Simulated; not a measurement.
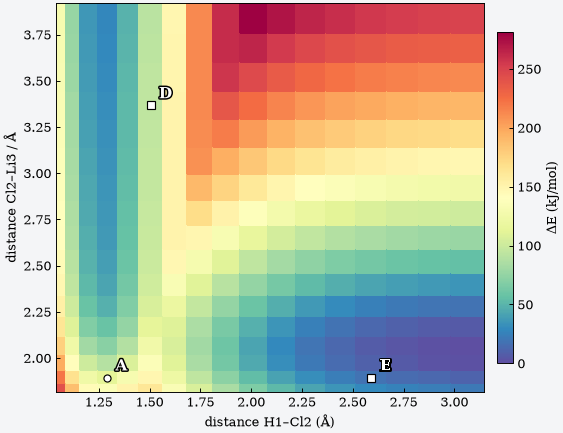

The system H + ClLi, spin multiplicity 2. First axis: distance H1–Cl2. Second axis: distance Cl2–Li3. Nothing is relaxed (the angle H1–Cl2–Li3 is fixed at 120 degrees). The scan uses a 17 × 17 grid. All energies are given in kJ/mol relative to the lowest grid point. Energies and slopes of some neighbouring points disagree (a jump in structure or state, or too coarse a mesh). Method: UHF/def2-TZVPD.

In the figure: one coloured cell a grid point, lettered points.

Is D the lowest point of the computed grid?

Answer. No. D lies 94 kJ/mol above the lowest grid point, which is at distance H1–Cl2 = 3.064 Å, distance Cl2–Li3 = 2.067 Å.

Rank the lettered points by energy, lowest first.

Answer. E (18 kJ/mol), D (94 kJ/mol), A (113 kJ/mol).

Time and hardware: the run behind this (3 atoms in its input) took 3.6 min of wall time on one thread of Arm Neoverse V2. The host was shared, so the time is rough. The program was a development build.
